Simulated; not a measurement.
# WH3Cl4OF: geometry relaxation

- system: WH3Cl4OF
- method: RHF/def2-SVP

The input holds or restrains some coordinates. It belongs to a series of runs on one base structure; here: pulled along the bonds that form and break, towards end A. Figures and captions count atoms from 1; the log counts them from 0 in places.

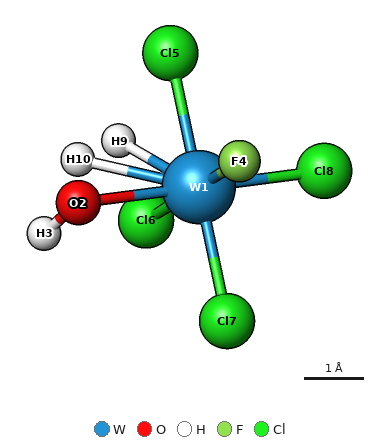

Figure 1. The input geometry (ball-and-stick view, seen at a tilt; atoms are numbered from 1 in the order of the input). Sticks mark near contacts.

Input:
```yaml
crystal:
  periodic: [false, false, false]
  atoms:
    - { symbol: W, position_ang: [0.0, 0.0, 0.0] }
    - { symbol: O, position_ang: [0.0, 0.0, 2.29] }
    - { symbol: H, position_ang: [-0.9095, -0.2814, 2.6271] }
    - { symbol: F, position_ang: [1.85, 0.0, 0.0] }
    - { symbol: Cl, position_ang: [0.0, 2.39, 0.0] }
    - { symbol: Cl, position_ang: [-2.39, 0.0, 0.0] }
    - { symbol: Cl, position_ang: [0.0, -2.39, 0.0] }
    - { symbol: Cl, position_ang: [0.0, 0.0, -2.39] }
    - { symbol: H, position_ang: [-1.44, 1.2653, 0.637] }
    - { symbol: H, position_ang: [-1.0969, 0.9638, 1.625] }
basis:
  gaussian: { orbitals: def2-SVP }
hamiltonian:
  xc: hf
relax:
  f_tol: 0.15
  max_steps: 25
  restrain:
    - { distance: [0, 8], at: 2.92, k: 30.0 }
    - { distance: [9, 1], at: 2.21, k: 30.0 }
    - { distance: [0, 1], at: 1.94, k: 30.0 }
    - { distance: [9, 8], at: 0.66, k: 30.0 }
```

Command:
```bash
dft run input.yaml --threads 4 --pin off --max-ram 5120MiB --backend cpu --events-out ev --progress --plain --runs-dir out
```

Log:
```
The last accepted step is kept in [file] (removed where the run ends without a failure and the disk answers)
Engine: dft, aarch64-unknown-linux-gnu
Functional definition: HF
  exchange = exact_x
  correlation = 0
1485 factors; integrals over basis functions are off by at most 3.9e-4 eV
mean field evaluation 1: about -56572.0547 eV, gradient 7.9e1 eV
mean field evaluation 2: about -56572.3411 eV, gradient 7.9e1 eV
mean field evaluation 4: about -56586.9350 eV, gradient 2.1e1 eV
mean field evaluation 8: about -56588.1937 eV, gradient 1.8e0 eV
mean field evaluation 16: about -56588.3274 eV, gradient 2.2e-1 eV
mean field evaluation 32: about -56566.1833 eV, gradient 5.3e1 eV
mean field evaluation 64: about -56586.7388 eV, gradient 2.2e1 eV
mean field evaluation 96: about -56584.1134 eV, gradient 3.4e1 eV
mean field evaluation 128: about -56578.4325 eV, gradient 1.2e1 eV
mean field evaluation 160: about -56578.5702 eV, gradient 9.6e0 eV
mean field evaluation 192: about -56577.1278 eV, gradient 1.4e1 eV
mean field evaluation 224: about -56577.2403 eV, gradient 5.9e1 eV
mean field evaluation 256: about -56587.6510 eV, gradient 3.1e0 eV
mean field evaluation 288: about -56568.8891 eV, gradient 7.1e1 eV
mean field evaluation 320: about -56578.8691 eV, gradient 9.0e0 eV
mean field -56588.32937066 eV, -2079.5827474243 hartree, gradient 2.3e-5 eV, S^2 0.000000; 0 other end points of the search recorded, 0 dependent functions left out
the calculation of the forces begins
reference -56588.32937066 eV, -2079.5827474243 hartree; 51, 51 occupied and 96, 96 virtual orbitals, 1485 factors
relax step   1: F+E_penalty+E_count = -56588.32937066 eV  Δ(F+E_penalty+E_count) = +0.000e0 eV  max|allowed force component| = 4.470e0 eV/Å  E_restraint = 22.24158609 eV  max|allowed force component, restraints' pulls added| = 1.984e1 eV/Å  Δτ_max = 0.0000 Å  (389 SCF iters, accepted)
  distance W 0 - H 8 = 2.0200 Å
  distance H 9 - O 1 = 1.6045 Å
  distance W 0 - O 1 = 2.2900 Å
  distance H 9 - H 8 = 1.0885 Å
these checks for a lower state are left out or cut short: starts, cluster_reference, orbital_swaps, neighbouring_geometries, increment
1485 factors; integrals over basis functions are off by at most 5.1e-4 eV
mean field -56588.37330759 eV, -2079.5843620768 hartree, gradient 2.5e-5 eV, S^2 0.000000; 0 other end points of the search recorded, 0 dependent functions left out
[... from here on the field's lines of each further geometry are left out, up to the last ...]
relax step   2: F+E_penalty+E_count = -56588.37330759 eV  Δ(F+E_penalty+E_count) = -4.394e-2 eV  max|allowed force component| = 4.640e0 eV/Å  E_restraint = 9.70149999 eV  max|allowed force component, restraints' pulls added| = 1.557e1 eV/Å  Δτ_max = 0.1948 Å  (75 SCF iters, accepted)
relax step   3: F+E_penalty+E_count = -56589.96206855 eV  Δ(F+E_penalty+E_count) = -1.589e0 eV  max|allowed force component| = 4.779e0 eV/Å  E_restraint = 2.78128037 eV  max|allowed force component, restraints' pulls added| = 8.578e0 eV/Å  Δτ_max = 0.1948 Å  (59 SCF iters, accepted)
relax step   4: F+E_penalty+E_count = -56591.42842803 eV  Δ(F+E_penalty+E_count) = -1.466e0 eV  max|allowed force component| = 3.562e0 eV/Å  E_restraint = 0.44350012 eV  max|allowed force component, restraints' pulls added| = 5.311e0 eV/Å  Δτ_max = 0.1949 Å  (51 SCF iters, accepted)
relax step   5: F+E_penalty+E_count = -56592.81419268 eV  Δ(F+E_penalty+E_count) = -1.386e0 eV  max|allowed force component| = 2.758e0 eV/Å  E_restraint = 0.06453165 eV  max|allowed force component, restraints' pulls added| = 3.203e0 eV/Å  Δτ_max = 0.1916 Å  (47 SCF iters, accepted)
relax step   6: F+E_penalty+E_count = -56593.42040821 eV  Δ(F+E_penalty+E_count) = -6.062e-1 eV  max|allowed force component| = 1.995e0 eV/Å  E_restraint = 0.11240752 eV  max|allowed force component, restraints' pulls added| = 2.725e0 eV/Å  Δτ_max = 0.2000 Å  (46 SCF iters, accepted)
relax step   7: F+E_penalty+E_count = -56593.88843125 eV  Δ(F+E_penalty+E_count) = -4.680e-1 eV  max|allowed force component| = 2.078e0 eV/Å  E_restraint = 0.14313986 eV  max|allowed force component, restraints' pulls added| = 2.528e0 eV/Å  Δτ_max = 0.2000 Å  (47 SCF iters, accepted)
relax step   8: F+E_penalty+E_count = -56594.07676221 eV  Δ(F+E_penalty+E_count) = -1.883e-1 eV  max|allowed force component| = 1.923e0 eV/Å  E_restraint = 0.12541602 eV  max|allowed force component, restraints' pulls added| = 2.128e0 eV/Å  Δτ_max = 0.2000 Å  (47 SCF iters, accepted)
relax step   9: F+E_penalty+E_count = -56594.19663804 eV  Δ(F+E_penalty+E_count) = -1.199e-1 eV  max|allowed force component| = 2.301e0 eV/Å  E_restraint = 0.11764618 eV  max|allowed force component, restraints' pulls added| = 2.208e-1 eV/Å  Δτ_max = 0.1571 Å  (45 SCF iters, accepted)
the calculation of the forces begins
reference -56594.20547519 eV, -2079.7986902831 hartree; 51, 51 occupied and 96, 96 virtual orbitals, 1485 factors
relax step  10: F+E_penalty+E_count = -56594.20547519 eV  Δ(F+E_penalty+E_count) = -8.837e-3 eV  max|allowed force component| = 2.177e0 eV/Å  E_restraint = 0.11723117 eV  max|allowed force component, restraints' pulls added| = 1.431e-1 eV/Å  Δτ_max = 0.0770 Å  (45 SCF iters, accepted)
```

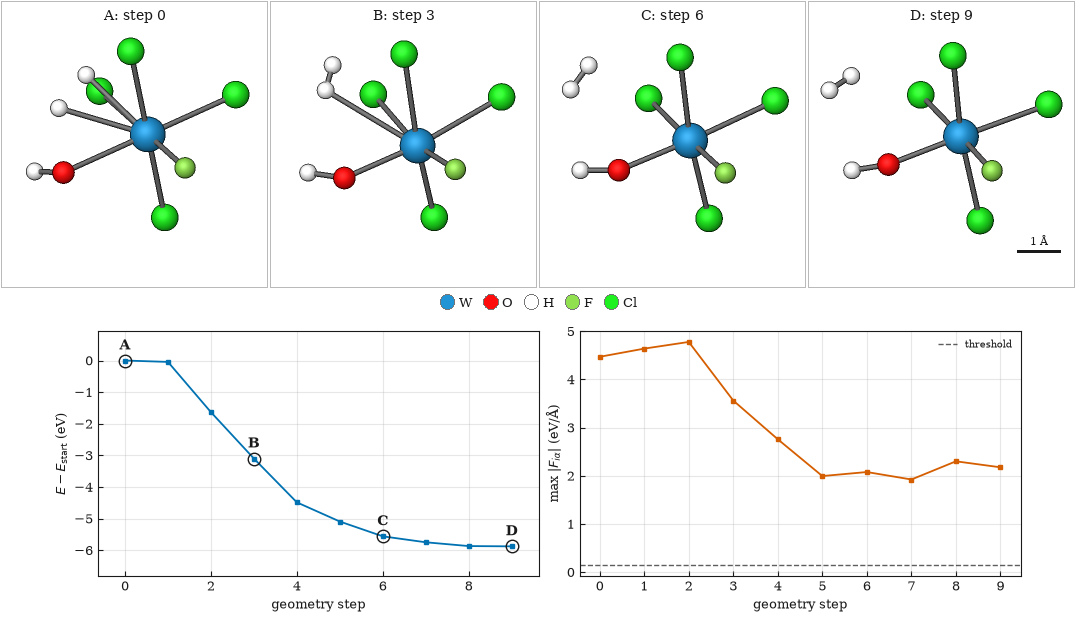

Figure 2. Frames of the restrained relaxation (ball-and-stick view, seen at a tilt) above the curves, on which the letters mark them (the first geometry is step 0 here and step 1 in the log).

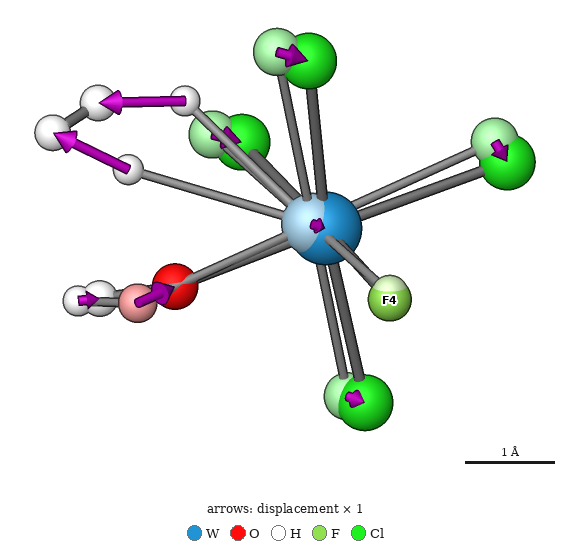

Figure 3. Start (faint) and end (solid) with the displacements as pink arrows, at true length (ball-and-stick view, seen at a tilt). The two geometries are laid on each other by the best rigid fit. H9 moves most after the best rigid fit: 1.04 Å. Largest moves by element: H 1.04 Å, O 0.60 Å, Cl 0.39 Å, W 0.17 Å, F 0.07 Å. Distances before and after: W1–H10 2.185 → 3.320 Å, W1–H9 2.020 → 2.948 Å, W1–O2 2.290 → 1.874 Å, H9–H10 1.088 → 0.707 Å. New bonds form: H9–H10 (1.09 → 0.71 Å). Bonds break: W1–H10 (2.18 → 3.32 Å), W1–H9 (2.02 → 2.95 Å). Among the angles that change: W1–O2–H3 109.5° → 141.2°, Cl5–W1–Cl7 180.0° → 172.2°, O2–W1–Cl5 90.0° → 95.2°. Over 9 geometry steps the energy falls by 5.876 eV. The largest force component goes from 4.5 to 2.2 eV/Å. (Atoms are counted from 1 in the order of the input.)

```
  distance W 0 - H 8 = 2.9482 Å
  distance H 9 - O 1 = 2.2311 Å
  distance W 0 - O 1 = 1.8741 Å
  distance H 9 - H 8 = 0.7072 Å
1485 factors; integrals over basis functions are off by at most 7.6e-4 eV
mean field -56594.20547519 eV, -2079.7986902831 hartree, gradient 2.5e-5 eV, S^2 0.000000; 1 other end points of the search recorded, 0 dependent functions left out
the calculation of the forces begins
reference -56594.20547519 eV, -2079.7986902831 hartree; 51, 51 occupied and 96, 96 virtual orbitals, 1485 factors
Total energy: -56594.20547519 eV, -2079.7986902831 hartree
Atom 0 at     0.049692    -0.114070    -0.113646 Å, force     0.085058    -0.478053     1.461418 eV/Å
Atom 1 at    -0.203029    -0.101525     1.743247 Å, force     0.712498    -0.388340    -2.176561 eV/Å
Atom 2 at    -0.862879    -0.272789     2.398329 Å, force    -0.042127    -0.106954     0.100785 eV/Å
Atom 3 at     1.874591    -0.063129     0.086346 Å, force     0.125872     0.068185     0.058277 eV/Å
Atom 4 at     0.138202     2.172837    -0.326060 Å, force     0.017826     0.026521     0.019849 eV/Å
Atom 5 at    -2.251697    -0.210002    -0.331495 Å, force    -0.010049     0.014323    -0.039485 eV/Å
Atom 6 at     0.244031    -2.423345    -0.036985 Å, force    -0.007481    -0.085549    -0.044709 eV/Å
Atom 7 at     0.221536    -0.280349    -2.408056 Å, force    -0.030879    -0.051593     0.031174 eV/Å
Atom 8 at    -1.673409     1.611500     1.543271 Å, force    -0.798396     0.475638    -0.924055 eV/Å
Atom 9 at    -1.523439     1.628572     2.234150 Å, force    -0.052322     0.525822     1.513306 eV/Å
Dipole moment:    -0.332488     0.044423     0.512658 e Å
```

Trajectory as extended XYZ (Å, eV, eV/Å), 10 frames, from step=1 to step=10:
```
10
Properties=species:S:1:pos:R:3:forces:R:3 step=1 energy=-56588.32937
W     0.0000    0.0000    0.0000   -0.4373   0.4725   1.6178
O     0.0000    0.0000    2.2900   -4.4701   0.2847  -1.3517
H    -0.9095   -0.2814    2.6271    2.9590   0.0248  -0.1995
F     1.8500    0.0000    0.0000   -0.5960   0.2778   0.4654
Cl    0.0000    2.3900    0.0000    0.8831   1.4045  -0.8164
Cl   -2.3900    0.0000    0.0000   -2.5427  -0.8493  -0.9184
Cl    0.0000   -2.3900    0.0000   -0.1737   1.4269   0.2709
Cl    0.0000    0.0000   -2.3900   -0.1140   0.0604   1.6214
H    -1.4400    1.2653    0.6370    1.0101  -1.1731  -0.3411
H    -1.0969    0.9638    1.6250    3.4817  -1.9294  -0.3484
10
Properties=species:S:1:pos:R:3:forces:R:3 step=2 energy=-56588.37331
W     0.0975   -0.1000    0.0385   -4.6400   3.3266   3.8022
O     0.0389   -0.0764    2.2394   -1.3289  -2.1652  -2.4866
H    -0.8745   -0.2817    2.6245    2.8968   0.4805  -1.0332
F     1.8750    0.0022    0.0061    0.8560  -0.0663   0.1084
Cl    0.0095    2.3940   -0.0082    2.0900  -0.2967  -1.6525
Cl   -2.4055   -0.0057   -0.0073   -1.0620  -2.9956  -2.6822
Cl   -0.0010   -2.3847    0.0036    0.1326   0.9162   0.0051
Cl   -0.0003   -0.0003   -2.3681    0.1959  -0.2971   2.0297
H    -1.5574    1.3599    0.7604    1.7649  -0.7408   4.1700
H    -1.1687    1.0405    1.5003   -0.9054   1.8385  -2.2608
10
Properties=species:S:1:pos:R:3:forces:R:3 step=3 energy=-56589.96207
W     0.1432   -0.1557    0.1055   -4.7787   2.7995   1.6632
O     0.0995   -0.1816    2.1721   -2.8328  -0.6888  -3.3562
H    -0.8318   -0.2706    2.6016    3.2955   0.3101  -1.2717
F     1.8884   -0.0015    0.0042    1.9705  -0.0041   0.0795
Cl    0.0482    2.3827   -0.0381    1.6733  -1.5632  -0.9475
Cl   -2.4142   -0.0647   -0.0588    1.0111  -2.4541  -1.6670
Cl    0.0031   -2.3727    0.0018    0.1868  -0.1991  -0.1117
Cl    0.0045   -0.0071   -2.3335    0.3376  -0.4040   2.0862
H    -1.6401    1.4558    0.9085   -0.9087   1.4368   0.8760
H    -1.2873    1.1631    1.4257    0.0454   0.7670   2.6492
10
Properties=species:S:1:pos:R:3:forces:R:3 step=4 energy=-56591.42843
W     0.1583   -0.1927    0.1026   -3.5617   2.9558   0.4200
O     0.0893   -0.2185    2.0599   -2.5360  -0.1220  -2.3034
H    -0.7801   -0.2680    2.5773    2.5839   0.1524  -1.2464
F     1.9200   -0.0044    0.0086    1.3965  -0.1648   0.1521
Cl    0.0917    2.3304   -0.0593    1.1154  -1.7547  -0.4306
Cl   -2.3714   -0.1306   -0.0979    1.6005  -1.4658  -0.6702
Cl    0.0095   -2.3879   -0.0044    0.2778  -0.9583  -0.1837
Cl    0.0157   -0.0202   -2.2940    0.3616  -0.4696   1.4976
H    -1.7469    1.5749    1.0197   -2.0329   1.9983  -0.6052
H    -1.3724    1.2647    1.4767    0.7949  -0.1714   3.3699
10
Properties=species:S:1:pos:R:3:forces:R:3 step=5 energy=-56592.81419
W     0.1545   -0.1987    0.0613   -2.2105   2.7424  -0.1404
O     0.0581   -0.2212    1.9444   -2.1871   0.0541  -0.7850
H    -0.7408   -0.2610    2.5449    2.0585   0.0902  -1.2347
F     1.9466   -0.0320    0.0243    0.7406  -0.3471   0.1391
Cl    0.1516    2.2676   -0.0899    0.5062  -1.5082  -0.0660
Cl   -2.3056   -0.2020   -0.1205    1.3326  -0.6007  -0.1349
Cl    0.0293   -2.3997   -0.0284    0.4415  -1.3461  -0.1983
Cl    0.0380   -0.0503   -2.2803    0.3200  -0.4007   0.6416
H    -1.8511    1.6708    1.1312   -1.8890   1.6318  -0.9795
H    -1.4669    1.3743    1.6023    0.8874  -0.3155   2.7580
10
Properties=species:S:1:pos:R:3:forces:R:3 step=6 energy=-56593.42041
W     0.1412   -0.1740    0.0227   -1.6897   1.9746   0.2293
O     0.0306   -0.1753    1.9013   -1.9871  -0.1656  -0.6030
H    -0.7426   -0.2438    2.5291    1.9949   0.1364  -1.3380
F     1.9502   -0.0844    0.0251    0.5088  -0.2208   0.1130
Cl    0.1637    2.2371   -0.1370    0.3232  -1.1641   0.0371
Cl   -2.2711   -0.2059   -0.1471    1.0441  -0.3669  -0.0610
Cl    0.0706   -2.4005   -0.0463    0.4038  -1.0926  -0.1081
Cl    0.0663   -0.0892   -2.3088    0.2677  -0.2802   0.3865
H    -1.8009    1.7261    1.1945   -0.7791   1.1782  -0.3744
H    -1.5944    1.3575    1.7555   -0.0866   0.0011   1.7186
10
Properties=species:S:1:pos:R:3:forces:R:3 step=7 energy=-56593.88843
W     0.1105   -0.1440   -0.0234   -0.5980   0.6754   0.5548
O    -0.0258   -0.1386    1.8502   -1.8950  -0.3127  -0.3836
H    -0.7911   -0.2151    2.4888    2.0784   0.0986  -1.4845
F     1.9377   -0.1075    0.0371    0.1067  -0.1116   0.0973
Cl    0.1637    2.1977   -0.2007    0.1702  -0.5351   0.0462
Cl   -2.2374   -0.2254   -0.2001    0.4679  -0.0624   0.0618
Cl    0.1249   -2.4113   -0.0703    0.3227  -0.6232  -0.0106
Cl    0.1169   -0.1513   -2.3509    0.1734  -0.1338   0.2091
H    -1.7567    1.7301    1.3139   -0.5447   0.7522  -0.1404
H    -1.6290    1.4132    1.9444   -0.2816   0.2526   1.0499
10
Properties=species:S:1:pos:R:3:forces:R:3 step=8 energy=-56594.07676
W     0.0765   -0.1260   -0.0661    0.1774  -0.2819   0.9792
O    -0.0961   -0.1220    1.8056   -1.5672  -0.4293  -0.5250
H    -0.8534   -0.2099    2.4444    1.9233   0.0760  -1.4445
F     1.9095   -0.0984    0.0546   -0.0448  -0.0206   0.0989
Cl    0.1420    2.1780   -0.2589    0.0848  -0.1384   0.0219
Cl   -2.2291   -0.2481   -0.2618    0.0156   0.0707   0.0888
Cl    0.1819   -2.4297   -0.0804    0.1791  -0.1671   0.0347
Cl    0.1748   -0.2085   -2.3806    0.0613  -0.0481   0.0641
H    -1.7177    1.6923    1.4277   -0.6645   0.6586  -0.5539
H    -1.5747    1.5201    2.1045   -0.1649   0.2801   1.2358
10
Properties=species:S:1:pos:R:3:forces:R:3 step=9 energy=-56594.19664
W     0.0477   -0.1277   -0.1169    0.0778  -0.3815   1.4974
O    -0.1797   -0.0859    1.7430    0.7237  -0.5369  -2.3009
H    -0.8231   -0.2105    2.4198   -0.1825  -0.1209   0.2208
F     1.8659   -0.0795    0.1244    0.1807   0.0027  -0.0683
Cl    0.1330    2.1659   -0.3074    0.0108  -0.0111  -0.0612
Cl   -2.2521   -0.2346   -0.3333    0.0051   0.0414   0.0291
Cl    0.2201   -2.4418   -0.0780    0.0279   0.0261   0.0191
Cl    0.2227   -0.2582   -2.4147    0.0346  -0.0168   0.0689
H    -1.6806    1.6020    1.5296   -0.7822   0.4643  -0.9137
H    -1.5403    1.6179    2.2226   -0.0958   0.5328   1.5087
10
Properties=species:S:1:pos:R:3:forces:R:3 step=10 energy=-56594.20548
W     0.0497   -0.1141   -0.1136    0.0851  -0.4781   1.4614
O    -0.2030   -0.1015    1.7432    0.7125  -0.3883  -2.1766
H    -0.8629   -0.2728    2.3983   -0.0421  -0.1070   0.1008
F     1.8746   -0.0631    0.0863    0.1259   0.0682   0.0583
Cl    0.1382    2.1728   -0.3261    0.0178   0.0265   0.0198
Cl   -2.2517   -0.2100   -0.3315   -0.0100   0.0143  -0.0395
Cl    0.2440   -2.4233   -0.0370   -0.0075  -0.0855  -0.0447
Cl    0.2215   -0.2803   -2.4081   -0.0309  -0.0516   0.0312
H    -1.6734    1.6115    1.5433   -0.7984   0.4756  -0.9241
H    -1.5234    1.6286    2.2342   -0.0523   0.5258   1.5133
```

Results in brief:

| quantity | value |
| --- | --- |
| outcome | converged under the restraints of the input |
| total energy | −56594.2055 eV |
| mean-field energy | −56594.2055 eV |
| largest force (length of the vector) at the end, held atoms and coordinates included | 2.323 eV/Å |
| hardware | 4 threads of Arm Neoverse V1, 24 GiB of memory available, shared host |
| wall time | 37 s (CPU time 2.3 min) |
| peak memory | 0.51 GiB |
